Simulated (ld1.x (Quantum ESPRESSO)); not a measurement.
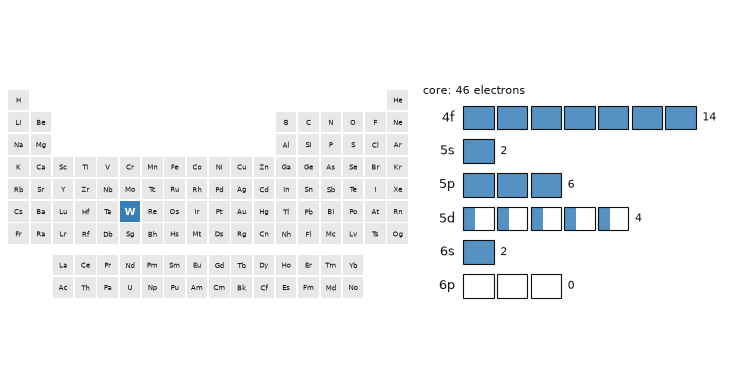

*Left, the place of tungsten in the periodic table; right, the valence shells of the reference configuration: a box for each of the 2l + 1 orbitals, shaded by the share of the shell that is filled, with the electron count at the right.*

## Pseudopotential generation for W (part 1 of 2)

System: tungsten (W, Z = 74), core [Kr] 4d10, reference valence 4f14 5s2 5p6 5d4 6s2 6p0, valence charge 28.
Method: PAW potential, LDA (PZ), scalar-relativistic, made with ld1.x (Quantum ESPRESSO) 7.5.

**Input file**
```
 &input
   title='W', zed=74., rel=1, dft='PZ', iswitch=3,
   config='[Xe] 4f14 5d4 6s2 6p0',
   nld=4, rlderiv=2.55, eminld=-8.0, emaxld=5.0, deld=0.04
 /
 &inputp
   pseudotype=3, lpaw=.true., tm=.true., lloc=-1, rcloc=1.30,
   nlcc=.true., new_core_ps=.true., rcore=1.10,
   which_augfun='BESSEL', rmatch_augfun=0.90,
   file_pseudopw='W.UPF', file_wfcaegen='ae.wfc', file_wfcncgen='nc.wfc', file_beta='beta', file_chi='chi', file_wfcusgen='us.wfc'
 /
8
5S  1  0   2.00   0.00  1.80  2.10  0.0
6S  2  0   2.00   0.00  1.80  2.10  0.0
5P  2  1   6.00   0.00  1.80  2.35  0.0
6P  3  1   0.00   0.00  1.80  2.35  0.0
5D  3  2   4.00   0.00  2.10  2.35  0.0
5D  3  2   0.00   0.95  2.10  2.35  0.0
4F  4  3  14.00   0.00  0.90  1.20  0.0
4F  4  3   0.00   1.95  0.90  1.20  0.0
 &test
   configts(1)='4f14 5s2 5p6 5d4 6s2 6p0'
 /
```

**Input of the test run**
```
 &input
   title='W', zed=74., rel=1, dft='PZ', iswitch=2,
   config='[Xe] 4f14 5d4 6s2 6p0'
 /
 &test
   file_pseudo='W.UPF', nconf=10,
   configts(1)='4f14 5s2 5p6 5d4 6s2 6p0',
   configts(2)='4f14 5s2 5p6 5d4 6s1 6p0',
   configts(3)='4f14 5s2 5p6 5d4 6s0 6p0',
   configts(4)='4f14 5s2 5p6 5d3 6s0 6p0',
   configts(5)='4f14 5s2 5p6 5d5 6s1 6p0',
   configts(6)='4f14 5s2 5p6 5d4 6s1.5 6p0',
   configts(7)='4f14 5s2 5p6 5d4.5 6s1.5 6p0',
   configts(8)='4f14 5s2 5p6 5d4 6s0 6p2',
   configts(9)='4f14 5s2 5p6 5d4 6s2 6p0', lsdts(9)=1,
   configts(10)='4f14 5s2 5p6 5d4 6s1 6p0', lsdts(10)=1
 /
```

Run as:
```bash
ld1.x < W.in > W.out
```

**Log**
```
     Program LD1 v.7.5
     --------------------------- All-electron run ----------------------------

     W
     scalar relativistic calculation

     atomic number is 74.00
     dft =PZ   lsd =0 sic =0 latt =0  beta=0.20 tr2=1.0E-14
     Exchange-correlation= PZ
                           (   1   1   0   0   0   0   0)
     mesh =1273 r(mesh) =  99.08072 a.u. xmin = -7.00 dx = 0.01250
     1 Ry =  13.60569312 eV, c = 137.03599908

     n l     nl                  e(Ry)          e(Ha)          e(eV)
     1 0     1S 1( 2.00)     -5103.7257     -2551.8628    -69439.7251
     2 0     2S 1( 2.00)      -880.9797      -440.4898    -11986.3390
     2 1     2P 1( 6.00)      -770.7248      -385.3624    -10486.2445
     3 0     3S 1( 2.00)      -202.8587      -101.4293     -2760.0326
     3 1     3P 1( 6.00)      -170.2147       -85.1074     -2315.8893
     4 0     4S 1( 2.00)       -41.7996       -20.8998      -568.7123
     4 1     4P 1( 6.00)       -31.0875       -15.5438      -422.9670
     3 2     3D 1(10.00)      -132.6107       -66.3054     -1804.2608
     5 0     5S 1( 2.00)        -5.8281        -2.9140       -79.2949
     5 1     5P 1( 6.00)        -3.1886        -1.5943       -43.3826
     4 2     4D 1(10.00)       -17.5117        -8.7559      -238.2588
     4 3     4F 1(14.00)        -2.4596        -1.2298       -33.4646
     5 2     5D 1( 4.00)        -0.3441        -0.1720        -4.6814
     6 0     6S 1( 2.00)        -0.4345        -0.2172        -5.9110
     6 1     6P 1( 0.00)        -0.1079        -0.0539        -1.4678

     final scf error:  1.3E-15 reached in  31 iterations

     Etot =  -32266.202044 Ry,  -16133.101022 Ha, -439004.043261 eV

     Ekin =   35550.640204 Ry,   17775.320102 Ha,  483691.100938 eV
     Encl =  -79802.021003 Ry,  -39901.010501 Ha,-1085761.808360 eV
     Eh   =   12611.753273 Ry,    6305.876636 Ha,  171591.644772 eV
     Exc  =    -626.574518 Ry,    -313.287259 Ha,   -8524.980612 eV

     normalization and overlap integrals

     s(1S/1S) =  1.000000  <r> =   0.0184  <r2> =    0.0005  r(max) =   0.0115
     s(2S/2S) =  1.000000  <r> =   0.0776  <r2> =    0.0071  r(max) =   0.0661
     s(2P/2P) =  1.000000  <r> =   0.0695  <r2> =    0.0059  r(max) =   0.0541
     s(3S/3S) =  1.000000  <r> =   0.2012  <r2> =    0.0463  r(max) =   0.1865
     s(3P/3P) =  1.000000  <r> =   0.2014  <r2> =    0.0470  r(max) =   0.1842
     s(4S/4S) =  1.000000  <r> =   0.4498  <r2> =    0.2284  r(max) =   0.4204
     s(4P/4P) =  1.000000  <r> =   0.4783  <r2> =    0.2603  r(max) =   0.4419
     s(3D/3D) =  1.000000  <r> =   0.1824  <r2> =    0.0390  r(max) =   0.1490
     s(5S/5S) =  1.000000  <r> =   1.0662  <r2> =    1.2782  r(max) =   0.9593
     s(5P/5P) =  1.000000  <r> =   1.2492  <r2> =    1.7720  r(max) =   1.0870
     s(4D/4D) =  1.000000  <r> =   0.5116  <r2> =    0.3034  r(max) =   0.4531
     s(4F/4F) =  1.000000  <r> =   0.6077  <r2> =    0.4644  r(max) =   0.4257
     s(5D/5D) =  1.000000  <r> =   2.0698  <r2> =    5.2487  r(max) =   1.5045
     s(6S/6S) =  1.000000  <r> =   3.1576  <r2> =   11.3874  r(max) =   2.6404
     s(6P/6P) =  1.000000  <r> =   4.7079  <r2> =   25.9458  r(max) =   3.7469

     ------------------------ End of All-electron run ------------------------

     --------------------- Generating PAW atomic setup --------------------

      Generating local potential from pseudized AE potential:
      Matching radius rcloc =   1.3000

      Local pseudo, rcloc= 1.311 Estimated cut-off energy=    14.55 Ry

      Computing core charge for nlcc:

       r > 1.10 : true rho core
      Core charge pseudized with two Bessel functions
      Integrated core pseudo-charge :   5.58
      Wfc-us  5S rcutus= 2.108  Estimated cut-off energy=    13.10 Ry
      Wfc-us  6S rcutus= 2.108  Estimated cut-off energy=    26.70 Ry
      Wfc-us  5P rcutus= 2.330  Estimated cut-off energy=    16.22 Ry
      Wfc-us  6P rcutus= 2.330  Estimated cut-off energy=    30.41 Ry
      Wfc-us  5D rcutus= 2.330  Estimated cut-off energy=    21.28 Ry
      Wfc-us  5D rcutus= 2.330  Estimated cut-off energy=    33.53 Ry
      Wfc-us  4F rcutus= 1.186  Estimated cut-off energy=   115.13 Ry
      Wfc-us  4F rcutus= 1.186  Estimated cut-off energy=    97.27 Ry

     Required augmentation: BESSEL   radius:    0.900000
     Suggested rho cutoff for augmentation: 190.37 Ry

     Estimated PAW energy =-1290.385043 Ryd

     The PAW screened D coefficients
     5.76391     9.15329     0.00000     0.00000     0.00000     0.00000
     0.00000     0.00000
     9.15329     8.75332     0.00000     0.00000     0.00000     0.00000
     0.00000     0.00000
     0.00000     0.00000    -0.52677     2.11990     0.00000     0.00000
     0.00000     0.00000
     0.00000     0.00000     2.11990     2.01018     0.00000     0.00000
     0.00000     0.00000
     0.00000     0.00000     0.00000     0.00000     0.12435     0.29075
     0.00000     0.00000
     0.00000     0.00000     0.00000     0.00000     0.29075     0.30879
     0.00000     0.00000
     0.00000     0.00000     0.00000     0.00000     0.00000     0.00000
    -4.72682    -0.61471
     0.00000     0.00000     0.00000     0.00000     0.00000     0.00000
    -0.61471     0.62266

     The PAW descreened D coefficients (US)
    12.59452    -7.08542     0.00000     0.00000     0.00000     0.00000
     0.00000     0.00000
    -7.08542    -8.18457     0.00000     0.00000     0.00000     0.00000
     0.00000     0.00000
     0.00000     0.00000    21.29583    -8.19787     0.00000     0.00000
     0.00000     0.00000
     0.00000     0.00000    -8.19787   -10.56286     0.00000     0.00000
     0.00000     0.00000
     0.00000     0.00000     0.00000     0.00000     6.89531     3.42856
     0.00000     0.00000
     0.00000     0.00000     0.00000     0.00000     3.42856     0.99580
     0.00000     0.00000
     0.00000     0.00000     0.00000     0.00000     0.00000     0.00000
    19.80078    11.97294
     0.00000     0.00000     0.00000     0.00000     0.00000     0.00000
    11.97294     6.66894

     ------------------- End of pseudopotential generation -------------------

     --------------------------- All-electron run ----------------------------

     W
     scalar relativistic calculation

     atomic number is 74.00
     dft = SLA  PZ   NOGX NOGC   lsd =0 sic =0 latt =0  beta=0.20 tr2=1.0E-14
     Exchange-correlation=  SLA  PZ   NOGX NOGC
                           (   1   1   0   0   0   0   0)
     mesh =1273 r(mesh) =  99.08072 a.u. xmin = -7.00 dx = 0.01250
     1 Ry =  13.60569312 eV, c = 137.03599908

     n l     nl                  e(Ry)          e(Ha)          e(eV)
     1 0     1S 1( 2.00)     -5103.7257     -2551.8628    -69439.7251
     2 0     2S 1( 2.00)      -880.9797      -440.4898    -11986.3390
     2 1     2P 1( 6.00)      -770.7248      -385.3624    -10486.2445
     3 0     3S 1( 2.00)      -202.8587      -101.4293     -2760.0326
     3 1     3P 1( 6.00)      -170.2147       -85.1074     -2315.8893
     4 0     4S 1( 2.00)       -41.7996       -20.8998      -568.7123
     4 1     4P 1( 6.00)       -31.0875       -15.5438      -422.9670
     3 2     3D 1(10.00)      -132.6107       -66.3054     -1804.2608
     5 0     5S 1( 2.00)        -5.8281        -2.9140       -79.2949
     5 1     5P 1( 6.00)        -3.1886        -1.5943       -43.3826
     4 2     4D 1(10.00)       -17.5117        -8.7559      -238.2588
     4 3     4F 1(14.00)        -2.4596        -1.2298       -33.4646
     5 2     5D 1( 4.00)        -0.3441        -0.1720        -4.6814
     6 0     6S 1( 2.00)        -0.4345        -0.2172        -5.9110
     6 1     6P 1( 0.00)        -0.1079        -0.0539        -1.4678

     final scf error:  1.3E-15 reached in  31 iterations

     Etot =  -32266.202044 Ry,  -16133.101022 Ha, -439004.043261 eV

     Ekin =   35550.640204 Ry,   17775.320102 Ha,  483691.100938 eV
     Encl =  -79802.021003 Ry,  -39901.010501 Ha,-1085761.808360 eV
     Eh   =   12611.753273 Ry,    6305.876636 Ha,  171591.644772 eV
     Exc  =    -626.574518 Ry,    -313.287259 Ha,   -8524.980612 eV

     normalization and overlap integrals

     s(1S/1S) =  1.000000  <r> =   0.0184  <r2> =    0.0005  r(max) =   0.0115
     s(2S/2S) =  1.000000  <r> =   0.0776  <r2> =    0.0071  r(max) =   0.0661
     s(2P/2P) =  1.000000  <r> =   0.0695  <r2> =    0.0059  r(max) =   0.0541
     s(3S/3S) =  1.000000  <r> =   0.2012  <r2> =    0.0463  r(max) =   0.1865
     s(3P/3P) =  1.000000  <r> =   0.2014  <r2> =    0.0470  r(max) =   0.1842
     s(4S/4S) =  1.000000  <r> =   0.4498  <r2> =    0.2284  r(max) =   0.4204
     s(4P/4P) =  1.000000  <r> =   0.4783  <r2> =    0.2603  r(max) =   0.4419
     s(3D/3D) =  1.000000  <r> =   0.1824  <r2> =    0.0390  r(max) =   0.1490
     s(5S/5S) =  1.000000  <r> =   1.0662  <r2> =    1.2782  r(max) =   0.9593
     s(5P/5P) =  1.000000  <r> =   1.2492  <r2> =    1.7720  r(max) =   1.0870
     s(4D/4D) =  1.000000  <r> =   0.5116  <r2> =    0.3034  r(max) =   0.4531
     s(4F/4F) =  1.000000  <r> =   0.6077  <r2> =    0.4644  r(max) =   0.4257
     s(5D/5D) =  1.000000  <r> =   2.0698  <r2> =    5.2487  r(max) =   1.5045
     s(6S/6S) =  1.000000  <r> =   3.1576  <r2> =   11.3874  r(max) =   2.6404
     s(6P/6P) =  1.000000  <r> =   4.7079  <r2> =   25.9458  r(max) =   3.7469

     ------------------------ End of All-electron run ------------------------

     Computing logarithmic derivative in   2.55922
     Computing logarithmic derivative in   2.55922
     Computing the partial wave expansion
     R is outside the sphere for l=    0 j= 0.00
     R is outside the sphere for l=    0 j= 0.00
     R is outside the sphere for l=    1 j= 0.00
     R is outside the sphere for l=    1 j= 0.00
     R is outside the sphere for l=    2 j= 0.00
     R is outside the sphere for l=    2 j= 0.00
     R is outside the sphere for l=    3 j= 0.00
     R is outside the sphere for l=    3 j= 0.00

     ---------------------- Testing the pseudopotential ----------------------

     W
     scalar relativistic calculation

     atomic number is 74.00   valence charge is 28.00
     dft = SLA  PZ   NOGX NOGC   lsd =0 sic =0 latt =0  beta=0.20 tr2=1.0E-14
     mesh =1273 r(mesh) =  99.08072 xmin = -7.00 dx = 0.01250

     n l     nl             e AE (Ry)        e PS (Ry)    De AE-PS (Ry)
     4 3     4F   1(14.00)       -2.45960       -2.45943       -0.00017
     1 0     5S   1( 2.00)       -5.82807       -5.82798       -0.00009
     2 1     5P   1( 6.00)       -3.18856       -3.18848       -0.00008
     3 2     5D   1( 4.00)       -0.34408       -0.34404       -0.00003
     2 0     6S   1( 2.00)       -0.43445       -0.43446        0.00001
     3 1     6P   1( 0.00)       -0.10788       -0.10789        0.00000

     eps = 8.6E-15  iter = 19

     Etot =  -32266.202044 Ry,  -16133.101022 Ha, -439004.043261 eV
     Etotps = -1290.384888 Ry,    -645.192444 Ha,  -17556.580802 eV

     Ekin =    1284.400004 Ry,     642.200002 Ha,   17475.152295 eV
     Encl =   -2645.687507 Ry,   -1322.843753 Ha,  -35996.412319 eV
     Ehrt =     697.477481 Ry,     348.738740 Ha,    9489.664564 eV
     Ecxc =    -626.574866 Ry,    -313.287433 Ha,   -8524.985342 eV
     (Ecc =     -11.310114 Ry,      -5.655057 Ha,    -153.881943 eV)

     ---------------------- End of pseudopotential test ----------------------
```

**Output of the test run (extracts)**
```
     ---------------------- Testing the pseudopotential ----------------------

     W
     scalar relativistic calculation

     atomic number is 74.00   valence charge is 28.00
     dft =SLA  PZ   NOGX NOGC   lsd =0 sic =0 latt =0  beta=0.20 tr2=1.0E-14
     mesh =1273 r(mesh) =  99.08072 xmin = -7.00 dx = 0.01250

     n l     nl             e AE (Ry)        e PS (Ry)    De AE-PS (Ry)
     4 3     4F   1(14.00)       -2.45960       -2.45943       -0.00017
     1 0     5S   1( 2.00)       -5.82807       -5.82798       -0.00009
     2 1     5P   1( 6.00)       -3.18856       -3.18848       -0.00008
     3 2     5D   1( 4.00)       -0.34408       -0.34404       -0.00003
     2 0     6S   1( 2.00)       -0.43445       -0.43446        0.00001
     3 1     6P   1( 0.00)       -0.10788       -0.10789        0.00000

     eps = 8.7E-15  iter = 19

     Etot =  -32266.202045 Ry,  -16133.101022 Ha, -439004.043264 eV
     Etotps = -1290.384888 Ry,    -645.192444 Ha,  -17556.580802 eV

     Ekin =    1284.400004 Ry,     642.200002 Ha,   17475.152296 eV
     Encl =   -2645.687507 Ry,   -1322.843753 Ha,  -35996.412319 eV
     Ehrt =     697.477481 Ry,     348.738740 Ha,    9489.664563 eV
     Ecxc =    -626.574866 Ry,    -313.287433 Ha,   -8524.985342 eV
     (Ecc =     -11.310114 Ry,      -5.655057 Ha,    -153.881943 eV)

     ---------------------- End of pseudopotential test ----------------------
```

(Continued in part 2.) Outcome of the run: generated, but the overlap operator is not positive, so unusable.

Time and hardware: the run behind this took 2.3 s (wall time) on one thread (processor not recorded).
